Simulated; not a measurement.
## (PbSe)2(SnTe)2 [001] superlattice, started as rocksalt type: relaxing the cell for a phonon run

Aim: bring (PbSe)2(SnTe)2 [001] superlattice, started as rocksalt type to small forces and stress, as phonons need.

Method: DFT PBEsol, scalar-relativistic, plane waves, PAW.

The structure was built from a prototype and need not be the compound's stable phase.

## Step 1: The structure

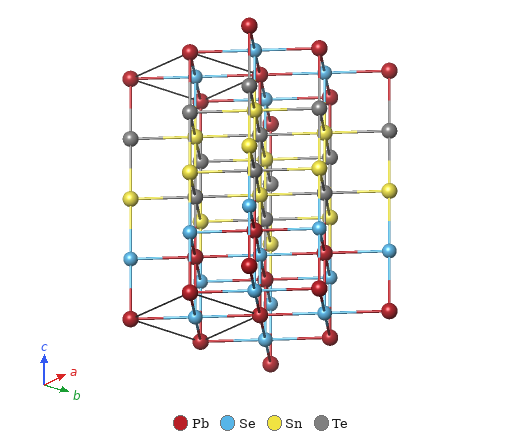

Start, viewed from a free direction; lead red, selenium blue, tin yellow, tellurium grey. 2×2×1 cells are drawn. Some periodic images of atoms are drawn too.

## Step 2: A coarse first look

First a cheap look: the gap decides the mesh and the occupations, the pressure tells how far the cell has to move.

Contents of input.yaml:

```yaml
crystal:
  lattice:
    - [3.1075, 3.1075, 0.0]
    - [-3.1075, 3.1075, 0.0]
    - [0.0, 0.0, 12.43]
  atoms:
    - { symbol: Pb, position: [0.0, 0.0, 0.0] }
    - { symbol: Pb, position: [0.5, 0.5, 0.25] }
    - { symbol: Se, position: [0.5, 0.5, 0.0] }
    - { symbol: Se, position: [0.0, 0.0, 0.25] }
    - { symbol: Sn, position: [0.0, 0.0, 0.5] }
    - { symbol: Sn, position: [0.5, 0.5, 0.75] }
    - { symbol: Te, position: [0.5, 0.5, 0.5] }
    - { symbol: Te, position: [0.0, 0.0, 0.75] }
kpoints:
  mp_grid: { grid: [4, 4, 2] }
hamiltonian:
  xc: pbesol
scf:
  occupations: { method: gaussian, width: 0.1 }
output:
  forces: true
  stress: true
  eigenvalues: true
```

Started as:

```sh
$ dft run input.yaml --threads 8 --pin off --max-ram 14336MiB --backend cpu --events-out ev --progress --plain --runs-dir out
```

Numbers of over 12 decimals in the logs are rounded to 6 here.

The program printed:

```text
Engine: dft, x86_64-unknown-linux-gnu
Pseudopotentials: kind: paw
Pseudopotential: Pb, paw, valence charge 14, recommended cutoff 420 eV (normal), Pb.paw
Pseudopotential: Se, paw, valence charge 16, recommended cutoff 420 eV (normal), Se.paw
Pseudopotential: Sn, paw, valence charge 14, recommended cutoff 420 eV (normal), Sn.paw
[...]
k-point 0: bands = [... 56 lower, 7.1916, 7.1916, 7.3458, 7.3718, 11.2617, 11.3527, 11.6749, 12.6732, ... 8 higher]
  k-point 1: bands = [... 56 lower, 6.9609, 6.9609, 8.1046, 8.1591, 10.9574, 11.3113, 11.7003, 12.4669, ... 8 higher]
  k-point 2: bands = [... 56 lower, 7.5345, 7.8794, 7.9876, 8.3501, 10.4065, 10.4507, 11.0624, 11.1211, ... 8 higher]
  k-point 11: bands = [... 56 lower, 6.6875, 6.6875, 6.8672, 6.8672, 12.1851, 12.1851, 12.2546, 12.2546, ... 8 higher]
[key lines of the parts left out:]
SCF converged after 7 iterations
Free energy (F): -60063.950428 eV
Fermi energy:    9.246120 eV
P = ⅓ Tr σ = -0.5458 GPa (-5.458 kbar)
```

The job ended after 1.6 s (8 threads of Intel Xeon 6975P-C (Granite Rapids), shared host; peak memory 1.2 GiB; 9.1 s of CPU time).

Numbers from this step:

- pressure: -0.5458 GPa
- volume per atom: 30.01 Å³
- gap on the k-mesh: 0.04030 eV
- direct gap on mesh: 0.04030 eV

The coarse mesh shows a gap of 0.04 eV and a pressure of -0.5 GPa.

## Step 3: Relaxation, smearing width 0.1 eV

The cell and atoms are relaxed, since residual forces and stress would shift the frequencies.

input.yaml, as its differences from that of step 2:

```diff
@@ -15,3 +15,3 @@
 kpoints:
-  mp_grid: { grid: [4, 4, 2] }
+  mp_grid: { grid: [8, 8, 4] }
 hamiltonian:
@@ -24 +24,10 @@
   eigenvalues: true
+  write_density: true
+  write_potential: true
+  elf: true
+  volumetric_format: npy
+relax:
+  adjacent_minimum: "off"
+  f_tol: 0.005
+  max_steps: 80
+  cell: { stress_tol: 0.05 }
```

The program printed:

```text
[...]
Crystal: 8 atoms, lattice volume = 240.062 Å³
Basis set: ecut = 420 eV, 4721 PW (Γ), exchange–correlation on 60×60×180 points (8 copies of the dense FFT grid, shifted against one another)
Bands: 72, of which v1, the nominal top of the filled ones, is band 60 counted from 1 (59 counted from 0)
Symmetry: 16 space group operations
[...]
k-points: 45 of 256
[...]
SCF iter   1: F=—  HF=-60063.970073 eV  |F-HF|=—  |Δ(HF+E_count)|=         —  Δρ=2.51e-3  dr2=3.44e-2  ethr=1.77e-3  ⟨swp⟩=7.7  Hψ=13062  notcnv=0
[...]
SCF iter   7: F=-60063.955765 eV  HF=-60063.955765 eV  |F-HF|=3.75e-8  |Δ(HF+E_count)|=   4.52e-7  Δρ=5.50e-6  dr2=8.23e-8  ethr=8.33e-11  ⟨swp⟩=13.5  Hψ=27836  notcnv=0
SCF 1 converged in 7 iterations: F = -60063.955765 eV  dr2 = 8.23e-8
[...]
relax step   1: F+E_penalty+E_count = -60063.95576494 eV  Δ(F+E_penalty+E_count) = +0.000e0 eV  max|allowed force component| = 4.407e-1 eV/Å  Δτ_max = 0.0000 Å  P = -0.273 GPa  Ω = 240.062 Å³  (7 SCF iters, dr2 threshold 1.00e-7 eV, accepted)
Crystal: 8 atoms, lattice volume = 237.867 Å³
[...]
iter 1 solved again at ethr=2.34e-4 eV; its pass at ethr=3.10e-3 eV (dr2=2.80e-1 eV) is discarded
[...]
SCF iter   7: F=-60064.022054 eV  HF=-60064.022054 eV  |F-HF|=7.33e-8  |Δ(HF+E_count)|=   4.67e-7  Δρ=5.04e-6  dr2=9.92e-8  ethr=6.67e-10  ⟨swp⟩=14.8  Hψ=27629  notcnv=0
SCF 2 converged in 7 iterations: F = -60064.022054 eV  dr2 = 9.92e-8
  Residual-converged pass: ⟨swp⟩=1.0  Hψ=3421  notcnv=0  max |occ|·‖R‖ = 7.0e-9 eV (tolerance 1.0e-8 eV)  dr2=9.92e-8  dr2_onsite=6.69e-8  max |Δocc| = 6.3e-11
relax step   2: F+E_penalty+E_count = -60064.02205389 eV  Δ(F+E_penalty+E_count) = -6.629e-2 eV  max|allowed force component| = 2.397e-1 eV/Å  Δτ_max = 0.1378 Å  P = -0.041 GPa  Ω = 237.867 Å³  energy of the carried Pulay correction = +3.335e-4 eV  (7 SCF iters, dr2 threshold 8.00e-7 eV, accepted)
Crystal: 8 atoms, lattice volume = 237.870 Å³
[...]
SCF iter   6: F=-60064.041453 eV  HF=-60064.041453 eV  |F-HF|=8.45e-8  |Δ(HF+E_count)|=   3.85e-7  Δρ=7.85e-6  dr2=3.11e-7  ethr=6.67e-10  ⟨swp⟩=15.1  Hψ=32698  notcnv=0
SCF 3 converged in 6 iterations: F = -60064.041453 eV  dr2 = 3.11e-7
relax step   3: F+E_penalty+E_count = -60064.04145329 eV  Δ(F+E_penalty+E_count) = -1.940e-2 eV  max|allowed force component| = 5.458e-2 eV/Å  Δτ_max = 0.0509 Å  P = -0.022 GPa  Ω = 237.870 Å³  energy of the carried Pulay correction = +3.332e-4 eV  (6 SCF iters, dr2 threshold 8.00e-7 eV, accepted)
[...]
relax step   4: F+E_penalty+E_count = -60064.04386750 eV  Δ(F+E_penalty+E_count) = -2.414e-3 eV  max|allowed force component| = 3.933e-2 eV/Å  Δτ_max = 0.0145 Å  P = +0.009 GPa  Ω = 237.758 Å³  energy of the carried Pulay correction = +3.503e-4 eV  (6 SCF iters, dr2 threshold 1.86e-7 eV, accepted)
[...]
relax step   5: F+E_penalty+E_count = -60064.04509211 eV  Δ(F+E_penalty+E_count) = -1.225e-3 eV  max|allowed force component| = 1.640e-2 eV/Å  Δτ_max = 0.0153 Å  P = +0.002 GPa  Ω = 237.828 Å³  energy of the carried Pulay correction = +3.395e-4 eV  (6 SCF iters, dr2 threshold 9.67e-8 eV, accepted)
[...]
relax step   6: F+E_penalty+E_count = -60064.04524960 eV  Δ(F+E_penalty+E_count) = -1.575e-4 eV  max|allowed force component| = 3.289e-3 eV/Å  Δτ_max = 0.0052 Å  P = -0.007 GPa  Ω = 237.865 Å³  energy of the carried Pulay correction = +3.340e-4 eV  (6 SCF iters, dr2 threshold 1.68e-8 eV, accepted)
[...]
SCF iter   1: F=—  HF=-60064.044967 eV  |F-HF|=—  |Δ(HF+E_count)|=         —  Δρ=9.47e-6  dr2=3.61e-8  ethr=2.31e-7  ⟨swp⟩=3.4  Hψ=21727  notcnv=0
eigensolver tolerance schedule: the retry pair's looser diagonalisation over-reported the residual by 7683.41 of it (diagonalisation noise at 1.35 of the residual, at the tolerance the schedule requests for it); recorded, not acted on — ethr = c·dr2/N_el stays at c = 1.0e-1
[...]
SCF iter   2: F=—  HF=-60064.044906 eV  |F-HF|=—  |Δ(HF+E_count)|=   6.09e-5  Δρ=5.17e-6  dr2=1.23e-8  ethr=3.01e-11  ⟨swp⟩=3.8  Hψ=8607  notcnv=0
[...]
SCF iter   6: F=-60064.044906 eV  HF=-60064.044906 eV  |F-HF|=7.28e-12  |Δ(HF+E_count)|=  7.28e-12  Δρ=3.61e-8  dr2=2.30e-12  ethr=1.00e-12  ⟨swp⟩=6.8  Hψ=16052  notcnv=0
SCF 7 converged in 6 iterations: F = -60064.044906 eV  dr2 = 2.30e-12
relax step   7: F+E_penalty+E_count = -60064.04490604 eV  Δ(F+E_penalty+E_count) = +3.436e-4 eV  max|allowed force component| = 3.296e-3 eV/Å  Δτ_max = 0.0000 Å  P = -0.007 GPa  Ω = 237.865 Å³  stress off target by 1.16e-2 GPa  SCF on the basis re-selected at this cell (its energy is not comparable with the rows above)  (6 SCF iters)
basis re-selected at this cell: Δ(F+E_penalty+E_count) = +3.436e-4 eV, ΔP = -0.000 GPa vs the last step (what re-selecting the basis moved, of the pressure what is left beyond the Pulay correction that the steps carried, after the strain that the cell walked since its last selection, with what the two solves' SCF thresholds leave and, on support functions, any second-order correction that the steps lacked; it is no m [...]
SCF converged after 6 iterations
Free energy (F): -60064.044906 eV
[...]
Internal energy: -60064.043409 eV  (E = F + TS)
E sigma→0 (E₀):  -60064.044157 eV
Entropy (-TS):   -0.001497 eV (-0.187 meV/atom)
Fermi energy:    9.476211 eV
[...]
--- Forces (eV/Å), atoms counted from 1 ---
  atom   1  Pb     0.00000000     0.00000000     0.00002878
  atom   2  Pb     0.00000000     0.00000000    -0.00002878
  atom   3  Se     0.00000000     0.00000000     0.00329555
  atom   4  Se     0.00000000     0.00000000    -0.00329555
  atom   5  Sn     0.00000000     0.00000000    -0.00150547
  atom   6  Sn     0.00000000     0.00000000     0.00150547
  atom   7  Te    -0.00000000     0.00000000    -0.00130494
  atom   8  Te    -0.00000000     0.00000000     0.00130494
  max |Σ_I F_I| component: 1.08e-19 eV/Å
--- Stress (GPa, compression-positive) ---
       -0.011607       0.000000       0.000000
        0.000000      -0.011607       0.000000
        0.000000       0.000000       0.002537
  P = ⅓ Tr σ = -0.0069 GPa (-0.069 kbar)
--- Band table (eV; the first three rows and the last of 45) ---
  k-point 0: bands = [... 56 lower, 7.3410, 7.3410, 7.5313, 7.7487, 11.3699, 11.5724, 11.9710, 12.8323, ... 8 higher]
  k-point 1: bands = [... 56 lower, 7.2755, 7.2755, 7.5682, 8.5445, 10.6635, 11.9972, 12.6371, 12.6388, ... 8 higher]
  k-point 2: bands = [... 56 lower, 7.1611, 7.1611, 8.0764, 8.4706, 11.0692, 11.6117, 12.0298, 12.5141, ... 8 higher]
  k-point 44: bands = [... 56 lower, 6.6812, 6.6812, 7.1072, 7.1072, 12.4997, 12.4997, 12.7212, 12.7212, ... 8 higher]
--- Relaxed structure (6 steps of the walk, 6 accepted, 1 SCFs on fresh bases) ---
  F+E_penalty+E_count = -60064.04490604 eV   max|allowed force component| = 3.296e-3 eV/Å   (the final SCF, on the basis selected at the relaxed cell)
  cell:  # Å, volume = 237.8646 Å³
    - [3.099774, 3.099774, 0.0]
    - [-3.099774, 3.099774, 0.0]
    - [0.0, 0.0, 12.377695]
  atoms:
    - { symbol: Pb, position: [0, 0, 0.00479179] }
    - { symbol: Pb, position: [0.5, 0.5, 0.245208] }
    - { symbol: Se, position: [0.5, 0.5, -0.00339151] }
    - { symbol: Se, position: [0, 0, 0.253392] }
    - { symbol: Sn, position: [0, 0, 0.490284] }
    - { symbol: Sn, position: [0.5, 0.5, 0.759716] }
    - { symbol: Te, position: [0.5, 0.5, 0.502374] }
    - { symbol: Te, position: [0, 0, 0.747626] }
```

Elapsed: 40 s, on 8 threads; peak memory 1.5 GiB; 4.2 min of CPU time.

The steps of the relaxation:

```csv
step,energy less that of the first step (eV),largest force component (eV/Å),pressure (GPa),volume (Å³)
1,0.0000,0.4407,-0.27,240.06
2,-0.0663,0.2397,-0.04,237.87
3,-0.0857,0.0546,-0.02,237.87
4,-0.0881,0.0393,0.01,237.76
5,-0.0893,0.0164,0.00,237.83
6,-0.0895,0.0033,-0.01,237.86
7*,-0.0891,0.0033,-0.01,237.86
```

Relaxation steps marked * repeat the geometry before them on a plane-wave basis chosen anew for their cell, so energy and pressure can jump there.

The run keeps the 16 symmetry operations that it works with, so distortions that break them were not tested.

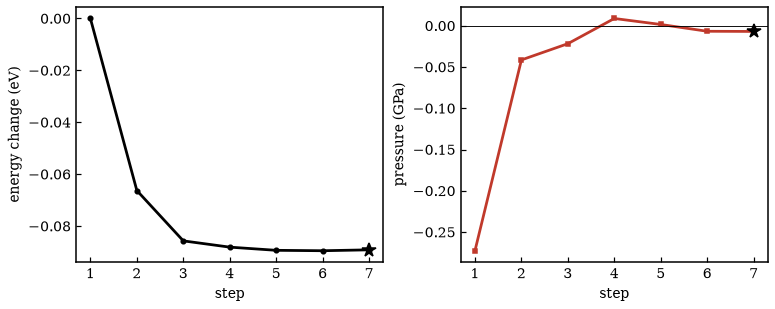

Energy and pressure along the relaxation. Stars mark steps on a basis chosen anew.

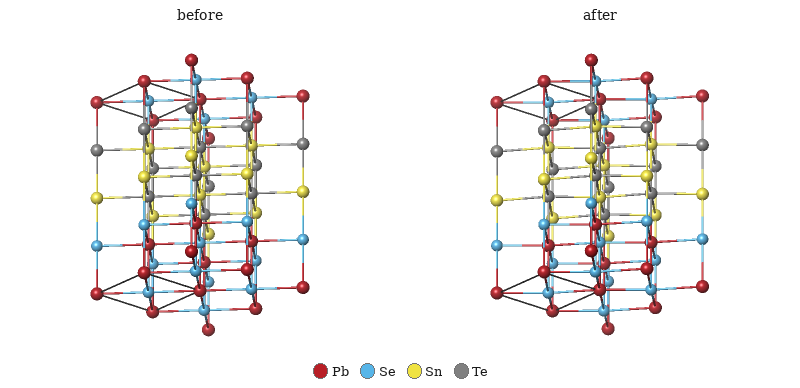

The structure before and after the relaxation, drawn at the same scale.

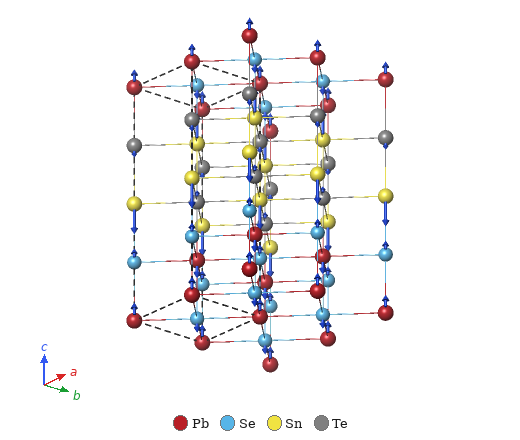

Displacements in the relaxation, exaggerated, measured against the changing cell; the longest in the cell stands for 0.12 Å. 2×2×1 cells are drawn. Some periodic images of atoms are drawn too.

```csv
"conventional cell, symmetrised",before,after,change
a (Å),4.395,4.384,-0.2 %
b (Å),4.395,4.384,-0.2 %
c (Å),12.430,12.378,-0.4 %
volume (Å³/atom),30.01,29.73,-0.9 %
```

The atoms that moved most (Å, as changes of fractional coordinates times the final cell):

```csv
atom,dx,dy,dz,length
Sn5,0.000,0.000,-0.120,0.120
Sn6,0.000,0.000,0.120,0.120
Pb2,0.000,0.000,-0.059,0.059
Pb1,0.000,0.000,0.059,0.059
Se4,0.000,0.000,0.042,0.042
Se3,0.000,0.000,-0.042,0.042
Te7,0.000,0.000,0.029,0.029
Te8,0.000,0.000,-0.029,0.029
```

This step gave:

| Property | Result |
| --- | --- |
| pressure | -0.006892 GPa |
| volume per atom | 29.73 Å³ |
| gap on the k-mesh | 0.2121 eV |
| direct gap on mesh | 0.3188 eV |

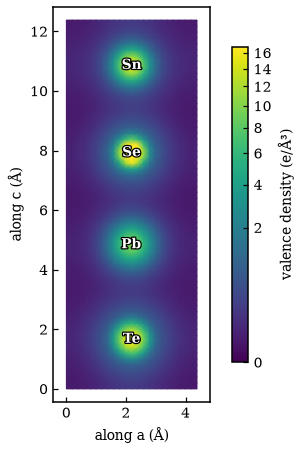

Valence density in the ac plane at fractional y = 0.000, with atoms of Pb and Se and Sn and Te within 0.2 Å of it. It is the smooth field of the valence electrons, not physical close to the nuclei. The map starts off the cell's origin, so that atoms lie inside it. The colour scale is stretched toward low values.

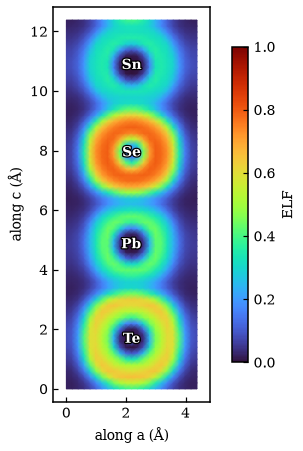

ELF in the ac plane at fractional y = 0.000, with atoms of Pb and Se and Sn and Te within 0.2 Å of it. It is the smooth field of the valence electrons, not physical close to the nuclei. The map starts off the cell's origin, so that atoms lie inside it.

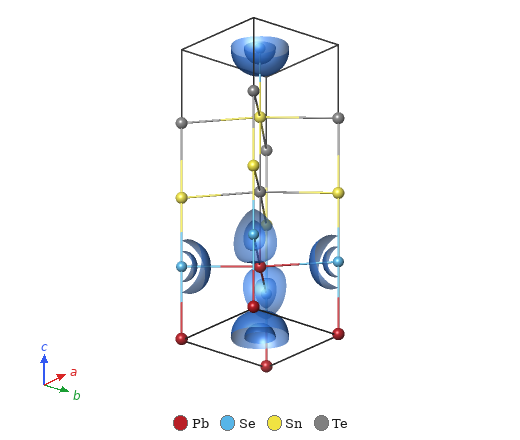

Surface of ELF = 0.72.

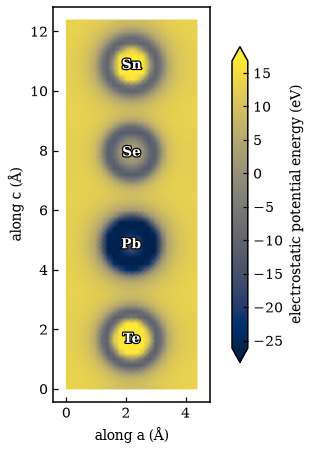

Electrostatic potential energy in the ac plane at fractional y = 0.000, with atoms of Pb and Se and Sn and Te within 0.2 Å of it. With pseudopotentials it is smooth inside the atoms' cores, unlike the true potential. The map starts off the cell's origin, so that atoms lie inside it.

In this step the volume went from 30.01 to 29.73 Å³/atom.

## Step 4: Relaxation, smearing width 0.01 eV

The relaxation is repeated from its end, on the mesh and smearing that suit the cell and gap now reached.

Contents of input.yaml:

```yaml
crystal:
  lattice:
    - [3.0997739942, 3.0997739942, 0.0]
    - [-3.0997739942, 3.0997739942, 0.0]
    - [0.0, 0.0, 12.3776947254]
  atoms:
    - { symbol: Pb, position: [0.0, 0.0, 0.0047917883] }
    - { symbol: Pb, position: [0.5, 0.5, 0.2452082117] }
    - { symbol: Se, position: [0.5, 0.5, -0.0033915053] }
    - { symbol: Se, position: [0.0, 0.0, 0.2533915053] }
    - { symbol: Sn, position: [0.0, 0.0, 0.4902836348] }
    - { symbol: Sn, position: [0.5, 0.5, 0.7597163652] }
    - { symbol: Te, position: [0.5, 0.5, 0.5023738869] }
    - { symbol: Te, position: [0.0, 0.0, 0.7476261131] }
kpoints:
  mp_grid: { grid: [8, 8, 4] }
hamiltonian:
  xc: pbesol
scf:
  occupations: { method: gaussian, width: 0.01 }
output:
  forces: true
  stress: true
  eigenvalues: true
relax:
  adjacent_minimum: "off"
  f_tol: 0.005
  max_steps: 80
  cell: { stress_tol: 0.05 }
```

The program printed:

```text
[...]
Crystal: 8 atoms, lattice volume = 237.865 Å³
Basis set: ecut = 420 eV, 4721 PW (Γ), exchange–correlation on 60×60×180 points (8 copies of the dense FFT grid, shifted against one another)
Bands: 72, of which v1, the nominal top of the filled ones, is band 60 counted from 1 (59 counted from 0)
[... 1 set-up line as in the run before ...]
[...]
k-points: 45 of 256
[...]
- [3.099620, 3.099620, 0.0]
    - [-3.099620, 3.099620, 0.0]
    - [0.0, 0.0, 12.378219]
  atoms:
    - { symbol: Pb, position: [0, 0, 0.00474097] }
    - { symbol: Pb, position: [0.5, 0.5, 0.245259] }
    - { symbol: Se, position: [0.5, 0.5, -0.00323621] }
    - { symbol: Se, position: [0, 0, 0.253236] }
    - { symbol: Sn, position: [0, 0, 0.490195] }
    - { symbol: Sn, position: [0.5, 0.5, 0.759805] }
    - { symbol: Te, position: [0.5, 0.5, 0.502265] }
    - { symbol: Te, position: [0, 0, 0.747735] }
[key lines of the parts left out:]
SCF converged after 4 iterations
Free energy (F): -60064.044609 eV
Fermi energy:    9.479981 eV
P = ⅓ Tr σ = 0.0038 GPa (0.038 kbar)
```

The job ended after 15 s (8 threads; peak memory 1.4 GiB).

Little changed from the start: no atom moved by 0.005 Å and no cell edge by 0.1 %.

Numbers from this step:

* pressure: 0.003760 GPa
* gap on the k-mesh: 0.2145 eV
* direct gap on mesh: 0.3198 eV

In this step the volume went from 29.73 to 29.73 Å³/atom.

## Step 5: Relaxing to small forces for the phonons

Phonons need a cell at rest on their own settings, so the relaxation is repeated with tight tolerances on forces and stress on the k mesh and occupations of the first response run.

input.yaml, the sections that differ from step 4:

```yaml
crystal:
  lattice:
    - [3.099620239, 3.099620239, 0.0]
    - [-3.099620239, 3.099620239, 0.0]
    - [0.0, 0.0, 12.3782187828]
  atoms:
    - { symbol: Pb, position: [0.0, 0.0, 0.0047409742] }
    - { symbol: Pb, position: [0.5, 0.5, 0.2452590258] }
    - { symbol: Se, position: [0.5, 0.5, -0.0032362068] }
    - { symbol: Se, position: [0.0, 0.0, 0.2532362068] }
    - { symbol: Sn, position: [0.0, 0.0, 0.4901952647] }
    - { symbol: Sn, position: [0.5, 0.5, 0.7598047353] }
    - { symbol: Te, position: [0.5, 0.5, 0.5022651463] }
    - { symbol: Te, position: [0.0, 0.0, 0.7477348537] }
relax:
  adjacent_minimum: "off"
  f_tol: 0.001
  max_steps: 60
  cell: { stress_tol: 0.01 }
# kpoints, hamiltonian, scf, output: as in step 4
```

The program printed:

```text
[...]
Crystal: 8 atoms, lattice volume = 237.851 Å³
Basis set: ecut = 420 eV, 4721 PW (Γ), exchange–correlation on 60×60×180 points (8 copies of the dense FFT grid, shifted against one another)
Bands: 72, of which v1, the nominal top of the filled ones, is band 60 counted from 1 (59 counted from 0)
[... 1 set-up line as in the run before ...]
[...]
k-points: 45 of 256
[...]
- [3.099696, 3.099696, 0.0]
    - [-3.099696, 3.099696, 0.0]
    - [0.0, 0.0, 12.378329]
  atoms:
    - { symbol: Pb, position: [0, 0, 0.00474721] }
    - { symbol: Pb, position: [0.5, 0.5, 0.245253] }
    - { symbol: Se, position: [0.5, 0.5, -0.00327917] }
    - { symbol: Se, position: [0, 0, 0.253279] }
    - { symbol: Sn, position: [0, 0, 0.490188] }
    - { symbol: Sn, position: [0.5, 0.5, 0.759812] }
    - { symbol: Te, position: [0.5, 0.5, 0.502306] }
    - { symbol: Te, position: [0, 0, 0.747694] }
[key lines of the parts left out:]
SCF converged after 6 iterations
Free energy (F): -60064.044612 eV
Fermi energy:    9.479313 eV
P = ⅓ Tr σ = 0.0001 GPa (0.001 kbar)
```

Run time: 21 s. Hardware: 8 threads; peak memory 1.5 GiB.

Little changed from the start: no atom moved by 0.005 Å and no cell edge by 0.1 %.

This step gave:

```yaml
pressure: 1.09e-4 GPa
gap_on_the_k_mesh: 0.2132 eV
direct_gap_on_mesh: 0.3202 eV
```

The largest force component left is 0.25 meV/Å and the pressure is 0.000 GPa, within the tolerances set. The cell now holds 29.73 Å³/atom.

## Step 6: Summary of results

| Quantity | Value |
| --- | --- |
| space group after relaxation (within 0.01 Å) | P4/nmm |
| lattice constant a | 4.384 Å |
| lattice constant b | 4.384 Å |
| lattice constant c | 12.378 Å |
| volume per atom | 29.7 Å³ |
| gap on the k-mesh | 0.213 eV |

**Reading.** The largest force component left is 0.25 meV/Å and the pressure is 0.000 GPa, within the tolerances set. The cell now holds 29.73 Å³/atom. The relaxation keeps the symmetry of its start, so it says nothing on stability against lower symmetry. Spin-orbit coupling is left out, which can matter for the heavy elements here. The starting cell was built on a prototype and not taken from a measurement, so the phase need not exist.

[Logs are printed without paths, hosts, clocks, repeated set-up lines and the standing remarks that a program may print on its own settings, such as how far it seeks lower states.]

[Hosts, paths, dates, database ids (printed as entryN), source tags and the programs' standing remarks are cut or masked in the printed files.]
